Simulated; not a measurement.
## C$_{2}$H$_{8}$OSi: molecular dynamics (part 1 of 3)

- system: C$_{2}$H$_{8}$OSi
- method: RKS B3LYP-D4/def2-SVP

One setting was made poor on purpose. It belongs to a series of runs on one base structure; here: dynamics from the last frame of an earlier run. Figures and captions count atoms from 1; the log counts them from 0 in places.

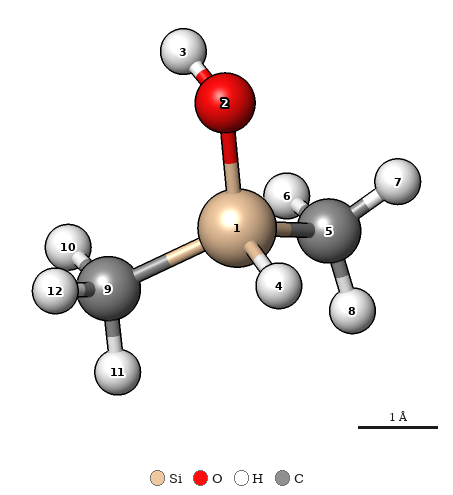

Figure 1. The starting structure (ball-and-stick view, seen at a tilt; atoms are numbered from 1 in the order of the input). Bond lengths as drawn: C–H 1.09 to 1.11 Å, C–Si 1.87 to 1.88 Å, H–O 0.96 Å, H–Si 1.48 Å and O–Si 1.70 Å.

Input
```yaml
crystal:
  periodic: [false, false, false]
  atoms:
    - { symbol: Si, position_ang: [-0.05439, -0.124555, 0.06823] }
    - { symbol: O, position_ang: [-0.124085, -0.089921, 1.763449] }
    - { symbol: H, position_ang: [-0.94099, -0.250123, 2.244773] }
    - { symbol: H, position_ang: [1.393226, -0.238838, -0.22368] }
    - { symbol: C, position_ang: [-0.811552, 1.451469, -0.623894] }
    - { symbol: H, position_ang: [-1.906564, 1.381725, -0.48368] }
    - { symbol: H, position_ang: [-0.487335, 2.331263, -0.06026] }
    - { symbol: H, position_ang: [-0.642407, 1.597674, -1.707143] }
    - { symbol: C, position_ang: [-0.906812, -1.619636, -0.669278] }
    - { symbol: H, position_ang: [-1.983777, -1.663355, -0.441656] }
    - { symbol: H, position_ang: [-0.786295, -1.656732, -1.772297] }
    - { symbol: H, position_ang: [-0.426824, -2.55622, -0.30321] }
basis:
  gaussian: { orbitals: def2-SVP }
hamiltonian:
  xc: b3lyp
  dispersion: d4
md:
  timestep: 4.0
  n_steps: 40
  ensemble: nvt_langevin
  temperature: 1000.0
  initial_velocities: maxwell_boltzmann
  seed: 547907
  friction: 0.05
```

Run on 2 threads of Arm Neoverse V2, 24 GiB of memory available, shared host.

Launched with:
```bash
dft run input.yaml --threads 2 --pin off --max-ram 3072MiB --backend cpu --events-out ev --progress --plain --runs-dir out
```

Log
```
Engine: dft, aarch64-unknown-linux-gnu
Functional definition: B3LYP
  parameter a0 = 0.2
  parameter ax = 0.72
  parameter ac = 0.81
  exchange = (1 - a0 - ax)*slater_x + ax*b88_x + a0*exact_x
  correlation = (1 - ac)*vwn_rpa_c + ac*lyp_c
1075 factors; integrals over basis functions are off by at most 5.1e-4 eV
mean field evaluation 1: about -12113.8698 eV, gradient 7.5e1 eV
mean field evaluation 2: about -12105.4769 eV, gradient 9.6e1 eV
mean field evaluation 4: about -12125.7868 eV, gradient 3.7e0 eV
mean field evaluation 8: about -12125.8230 eV, gradient 6.8e-2 eV
mean field -12125.82298358 eV, -445.6157754687 hartree, gradient 3.7e-5 eV, S^2 0.000000; 0 other end points of the search recorded, 0 dependent functions left out
the calculation of the forces begins
reference -12125.82322513 eV, -445.6157843455 hartree; 21, 21 occupied and 79, 79 virtual orbitals, 1075 factors
md step     0: t =     0.00 fs  T =   916.7 K  F+E_penalty+E_count = -12126.15880784 eV  E_kin = 1.421860 eV  (24 SCF iters)
these checks for a lower state are left out or cut short: starts, cluster_reference, orbital_swaps, neighbouring_geometries, increment
1075 factors; integrals over basis functions are off by at most 8.2e-4 eV
mean field evaluation 16: about -12122.3189 eV, gradient 1.7e1 eV
mean field -12123.16274332 eV, -445.5180134422 hartree, gradient 3.4e-5 eV, S^2 0.000000; 0 other end points of the search recorded, 0 dependent functions left out
[... from here on the field's lines of each further geometry are left out, up to the last ...]
md step     1: t =     4.00 fs  T =  2615.7 K  F+E_penalty+E_count = -12123.50977508 eV  E_kin = 4.057205 eV  (28 SCF iters, 13 dispersion substeps)
md step     2: t =     8.00 fs  T = 10630.9 K  F+E_penalty+E_count = -12111.07821095 eV  E_kin = 16.489796 eV  (57 SCF iters, 17 dispersion substeps)
md step     3: t =    12.00 fs  T = 24607.0 K  F+E_penalty+E_count = -12096.05186540 eV  E_kin = 38.168413 eV  (82 SCF iters, 27 dispersion substeps)
md step     4: t =    16.00 fs  T = 33895.7 K  F+E_penalty+E_count = -12088.59217108 eV  E_kin = 52.576300 eV  (122 SCF iters, 55 dispersion substeps)
md step     5: t =    20.00 fs  T = 34840.4 K  F+E_penalty+E_count = -12085.97475466 eV  E_kin = 54.041646 eV  (1414 SCF iters, 61 dispersion substeps)
md step     6: t =    24.00 fs  T = 1221100.4 K  F+E_penalty+E_count = -12040.49642555 eV  E_kin = 1894.073272 eV  (126 SCF iters, 59 dispersion substeps)
md step     7: t =    28.00 fs  T = 3357659.7 K  F+E_penalty+E_count = -12084.48996401 eV  E_kin = 5208.133091 eV  (255 SCF iters, 317 dispersion substeps)
md step     8: t =    32.00 fs  T = 2257727.6 K  F+E_penalty+E_count = -12082.97555793 eV  E_kin = 3502.006444 eV  (296 SCF iters, 403 dispersion substeps)
md step     9: t =    36.00 fs  T = 5090523.0 K  F+E_penalty+E_count = -12047.92992160 eV  E_kin = 7896.011987 eV  (293 SCF iters, 403 dispersion substeps)
md step    10: t =    40.00 fs  T = 10459164.5 K  F+E_penalty+E_count = -12079.34662641 eV  E_kin = 16223.419160 eV  (583 SCF iters, 331 dispersion substeps)
md step    11: t =    44.00 fs  T = 7031574.5 K  F+E_penalty+E_count = -12080.57149993 eV  E_kin = 10906.815769 eV  (505 SCF iters, 319 dispersion substeps)
md step    12: t =    48.00 fs  T = 4728027.2 K  F+E_penalty+E_count = -12083.28449097 eV  E_kin = 7333.737561 eV  (361 SCF iters, 319 dispersion substeps)
md step    13: t =    52.00 fs  T = 4137434.0 K  F+E_penalty+E_count = -12040.96095972 eV  E_kin = 6417.656628 eV  (439 SCF iters, 319 dispersion substeps)
md step    14: t =    56.00 fs  T = 4739456.3 K  F+E_penalty+E_count = -12075.05740747 eV  E_kin = 7351.465468 eV  (858 SCF iters, 319 dispersion substeps)
md step    15: t =    60.00 fs  T = 3170166.7 K  F+E_penalty+E_count = -12074.47884261 eV  E_kin = 4917.308943 eV  (1058 SCF iters, 319 dispersion substeps)
md step    16: t =    64.00 fs  T = 2124212.2 K  F+E_penalty+E_count = -12073.93286427 eV  E_kin = 3294.907952 eV  (1180 SCF iters, 319 dispersion substeps)
md step    17: t =    68.00 fs  T = 1427601.7 K  F+E_penalty+E_count = -12074.05025412 eV  E_kin = 2214.381559 eV  (728 SCF iters, 319 dispersion substeps)
md step    18: t =    72.00 fs  T = 961233.3 K  F+E_penalty+E_count = -12073.28376654 eV  E_kin = 1490.988179 eV  (953 SCF iters, 319 dispersion substeps)
md step    19: t =    76.00 fs  T = 634565.2 K  F+E_penalty+E_count = -12073.02645436 eV  E_kin = 984.286755 eV  (1129 SCF iters, 319 dispersion substeps)
md step    20: t =    80.00 fs  T = 421168.4 K  F+E_penalty+E_count = -12073.19816270 eV  E_kin = 653.282666 eV  (861 SCF iters, 319 dispersion substeps)
md step    21: t =    84.00 fs  T = 285764.6 K  F+E_penalty+E_count = -12073.72453325 eV  E_kin = 443.255182 eV  (1154 SCF iters, 319 dispersion substeps)
md step    22: t =    88.00 fs  T = 195482.7 K  F+E_penalty+E_count = -12073.29055528 eV  E_kin = 303.217065 eV  (1022 SCF iters, 319 dispersion substeps)
md step    23: t =    92.00 fs  T = 132147.2 K  F+E_penalty+E_count = -12074.09714996 eV  E_kin = 204.976176 eV  (838 SCF iters, 319 dispersion substeps)
md step    24: t =    96.00 fs  T = 89449.7 K  F+E_penalty+E_count = -12073.80917270 eV  E_kin = 138.747232 eV  (853 SCF iters, 319 dispersion substeps)
md step    25: t =   100.00 fs  T = 58784.9 K  F+E_penalty+E_count = -12074.24037561 eV  E_kin = 91.182420 eV  (868 SCF iters, 319 dispersion substeps)
md step    26: t =   104.00 fs  T = 41467.7 K  F+E_penalty+E_count = -12073.39392745 eV  E_kin = 64.321455 eV  (1040 SCF iters, 319 dispersion substeps)
md step    27: t =   108.00 fs  T = 27903.4 K  F+E_penalty+E_count = -12073.58903865 eV  E_kin = 43.281530 eV  (855 SCF iters, 319 dispersion substeps)
md step    28: t =   112.00 fs  T = 19759.5 K  F+E_penalty+E_count = -12072.83105019 eV  E_kin = 30.649348 eV  (797 SCF iters, 319 dispersion substeps)
md step    29: t =   116.00 fs  T = 13718.0 K  F+E_penalty+E_count = -12072.59908373 eV  E_kin = 21.278212 eV  (722 SCF iters, 319 dispersion substeps)
md step    30: t =   120.00 fs  T =  9004.4 K  F+E_penalty+E_count = -12072.52302785 eV  E_kin = 13.966976 eV  (712 SCF iters, 319 dispersion substeps)
md step    31: t =   124.00 fs  T =  7276.3 K  F+E_penalty+E_count = -12072.37997575 eV  E_kin = 11.286371 eV  (707 SCF iters, 319 dispersion substeps)
md step    32: t =   128.00 fs  T =  5951.9 K  F+E_penalty+E_count = -12072.41558192 eV  E_kin = 9.232174 eV  (699 SCF iters, 319 dispersion substeps)
md step    33: t =   132.00 fs  T =  3808.0 K  F+E_penalty+E_count = -12072.45746052 eV  E_kin = 5.906654 eV  (751 SCF iters)
md step    34: t =   136.00 fs  T =  2750.4 K  F+E_penalty+E_count = -12072.42700799 eV  E_kin = 4.266187 eV  (677 SCF iters)
md step    35: t =   140.00 fs  T =  2133.8 K  F+E_penalty+E_count = -12072.43339659 eV  E_kin = 3.309763 eV  (673 SCF iters)
md step    36: t =   144.00 fs  T =  1727.0 K  F+E_penalty+E_count = -12072.43153576 eV  E_kin = 2.678840 eV  (661 SCF iters)
md step    37: t =   148.00 fs  T =  1633.9 K  F+E_penalty+E_count = -12072.42340454 eV  E_kin = 2.534366 eV  (690 SCF iters)
md step    38: t =   152.00 fs  T =  1366.4 K  F+E_penalty+E_count = -12072.43250299 eV  E_kin = 2.119403 eV  (665 SCF iters)
md step    39: t =   156.00 fs  T =  1467.6 K  F+E_penalty+E_count = -12072.41491979 eV  E_kin = 2.276387 eV  (665 SCF iters)
the calculation of the forces begins
reference -12072.33336284 eV, -443.6500681628 hartree; 21, 21 occupied and 79, 79 virtual orbitals, 1033 factors
1033 factors; integrals over basis functions are off by at most 5.2e-4 eV
mean field evaluation 1760: about -12072.2809 eV, gradient 1.0e0 eV
mean field evaluation 1792: about -12072.3260 eV, gradient 6.3e-2 eV
mean field evaluation 1824: about -12072.3314 eV, gradient 7.1e-3 eV
mean field evaluation 1856: about -12023.9059 eV, gradient 3.3e1 eV
mean field evaluation 1888: about -12072.3318 eV, gradient 7.7e-3 eV
mean field evaluation 1920: about -12072.3317 eV, gradient 2.8e-3 eV
mean field evaluation 1952: about -12072.3315 eV, gradient 1.0e-2 eV
mean field evaluation 1984: about -12072.3241 eV, gradient 9.5e-1 eV
mean field -12072.33183890 eV, -443.6500121593 hartree, gradient 2.4e-10 eV, S^2 0.000000; 8 other end points of the search recorded, 0 dependent functions left out
the calculation of the forces begins
reference -12072.33336328 eV, -443.6500681793 hartree; 21, 21 occupied and 79, 79 virtual orbitals, 1033 factors
md step    40: t =   160.00 fs  T =  1356.8 K  F+E_penalty+E_count = -12072.37059940 eV  E_kin = 2.104512 eV  (2520 SCF iters)
```

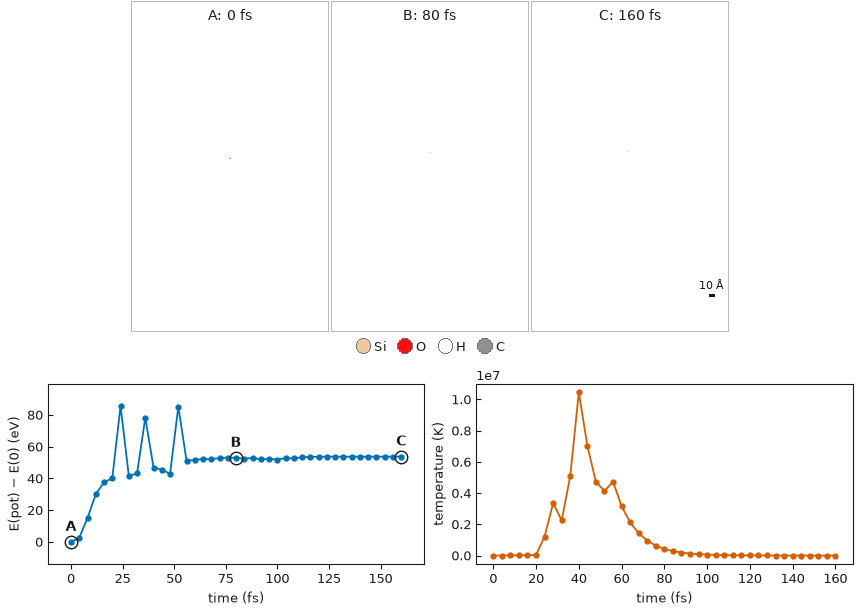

Figure 2. Frames of the molecular dynamics (ball-and-stick, seen at a tilt) above the curves, on which the letters mark them. The trajectory kept here has 41 frames over 160 fs. The temperature starts at 917 K, ranges from 917 to 10459165 K and averages 63053 K over the second half. The potential energy ends 53.788 eV above its first value. After an unweighted best fit of the last frame on the first, the root-mean-square displacement is 146.30 Å, and H6 has moved furthest (313.25 Å).

```
Total energy: -12072.37212378 eV, -443.6514926012 hartree
Atom 0 at     0.522193    -0.466726     0.549566 Å, force    -0.197008    -0.139438    -2.904685 eV/Å
Atom 1 at     0.621779    -0.394265     2.027307 Å, force     0.197304     0.140850     2.903806 eV/Å
Atom 2 at    -3.204241    -1.880756     8.494510 Å, force    -0.000338     0.002601     0.002306 eV/Å
Atom 3 at    -0.106827     4.337976    -2.800889 Å, force     0.001528    -0.014367    -0.010176 eV/Å
Atom 4 at     9.617703    -4.272128    13.225653 Å, force    -0.000697     0.000321    -0.000520 eV/Å
Atom 5 at   140.176639   -37.087792   244.725386 Å, force    -0.000002     0.000001    -0.000008 eV/Å
Atom 6 at    -1.777190    18.762174     6.125497 Å, force    -0.000149    -0.002969     0.000347 eV/Å
Atom 7 at  -120.189923    66.058951  -193.755148 Å, force    -0.000164    -0.000092    -0.000138 eV/Å
Atom 8 at    -5.625986    -0.871818    16.045523 Å, force     0.000759     0.000006    -0.002633 eV/Å
Atom 9 at  -174.740714    35.804635  -239.542063 Å, force     0.000165     0.000091     0.000138 eV/Å
Atom 10 at     0.613542    -2.412607    -8.621201 Å, force    -0.001398     0.012996     0.011554 eV/Å
Atom 11 at    64.645278   -11.045980  -196.316833 Å, force    -0.000000    -0.000000     0.000008 eV/Å
Dipole moment:     1.240825    -1.502660     6.766736 e Å
```

Trajectory as extended XYZ (Å, eV, eV/Å), 37 of the 41 frames kept, from step=0 to step=40
```
12
Properties=species:S:1:pos:R:3:forces:R:3 step=0 time_fs=0.0 energy=-12126.15881 temperature=916.7
Si   -0.0544   -0.1246    0.0682   -0.0657   0.1366   0.5671
O    -0.1241   -0.0899    1.7634    0.2003  -0.0749  -0.5184
H    -0.9410   -0.2501    2.2448   -0.1227  -0.0055  -0.1383
H     1.3932   -0.2388   -0.2237    0.1565   0.1054  -0.0200
C    -0.8116    1.4515   -0.6239   -0.3951  -0.2716  -0.0845
H    -1.9066    1.3817   -0.4837    0.0047   0.0322  -0.0341
H    -0.4873    2.3313   -0.0603    0.2166   0.2320  -0.0112
H    -0.6424    1.5977   -1.7071    0.1178   0.0104   0.1757
C    -0.9068   -1.6196   -0.6693    0.2534  -0.6358  -0.1541
H    -1.9838   -1.6634   -0.4417   -0.0262  -0.0201  -0.0038
H    -0.7863   -1.6567   -1.7723   -0.0917   0.1989   0.1855
H    -0.4268   -2.5562   -0.3032   -0.2479   0.2923   0.0360
12
Properties=species:S:1:pos:R:3:forces:R:3 step=1 time_fs=4.0 energy=-12123.50978 temperature=2615.7
Si   -0.0519   -0.1402    0.0625    1.8284   2.0231   0.5844
O    -0.1734   -0.0945    1.7345    9.7780   1.5585  -8.1362
H    -0.7938   -0.2033    2.2638   -9.3308  -1.6680   7.5767
H     1.5442   -0.1703   -0.3366   -1.8022  -0.0171   0.6262
C    -0.8111    1.4912   -0.6004   -3.3337  -1.8603  -2.2981
H    -2.0422    1.4153   -0.4778    2.7837   0.0305  -0.1872
H    -0.5748    2.4122   -0.1101    0.6795   0.8341   0.3683
H    -0.6945    1.5500   -1.7729    0.0376   0.1697   2.0375
C    -0.8681   -1.6130   -0.5876   -5.8770   6.8910  -7.1478
H    -2.0567   -1.5527   -0.5055    2.3544  -0.3784   0.0886
H    -0.6855   -1.7250   -1.8690   -0.5062   0.7491   3.2851
H    -0.4930   -2.4274   -0.3403    3.3881  -8.3324   3.2025
12
Properties=species:S:1:pos:R:3:forces:R:3 step=2 time_fs=8.0 energy=-12111.07821 temperature=10630.9
Si   -0.0416   -0.1276    0.0843   -0.0281   2.7213  -1.8935
O    -0.1402   -0.0674    1.6456   -0.0608  -0.2140   4.8188
H    -1.9625   -0.4044    3.3195    0.9524   0.2432  -1.2500
H     1.3948   -0.0154   -0.3171    0.3337  -0.1640   0.2479
C    -0.8708    1.5026   -0.6200   20.1791   3.5335   4.9599
H    -1.6909    1.4153   -0.5698  -21.3893  -2.2431   2.5104
H    -0.5873    2.6063   -0.1544   -0.3075  -2.9708  -0.9391
H    -0.8037    1.5398   -1.5818    1.5385   0.5566  -6.8953
C    -0.8914   -1.5212   -0.5929    1.2207  -0.8313   9.3811
H    -1.9059   -1.4526   -0.4977   -3.3774  -0.3211   1.3600
H    -0.7959   -1.7309   -1.4657    2.0719  -3.0081 -11.6068
H    -0.1228   -3.4793    0.0561   -1.1333   2.6977  -0.6934
12
Properties=species:S:1:pos:R:3:forces:R:3 step=3 time_fs=12.0 energy=-12096.05186 temperature=24607.0
Si   -0.0269   -0.0895    0.1002   -1.1291   2.1945  -0.0546
O    -0.1187   -0.0287    1.6202   -0.2369  -0.3591   3.9089
H    -2.8469   -0.6229    3.9978    0.1078   0.0574  -0.2239
H     1.2710    0.1861   -0.2300    2.9622   0.8425  -1.4352
C    -0.7073    1.5463   -0.5828   -1.2787 -23.4766 -12.5262
H    -4.3803    1.1609   -0.2958    0.4055  -0.0081   0.0471
H    -0.6507    2.3118   -0.3181    1.2727  23.0953   7.8017
H    -0.7506    1.5702   -2.4484    0.0614   0.1374   3.9822
C    -0.8946   -1.4576   -0.4920   -5.3636  -4.2217  -2.9173
H    -2.2115   -1.3688   -0.3244    4.0686  -0.7217  -0.5344
H    -0.6064   -2.1816   -2.7167   -0.3143   0.8725   2.2093
H     0.0169   -3.9819    0.1960   -0.5556   1.5876  -0.2575
```

The B3LYP-D4/def2-SVP dynamics run behind this (12 atoms in its input) needed 11 min of wall time on 2 threads of Arm Neoverse V2. The machine was shared, and the program was a development build.
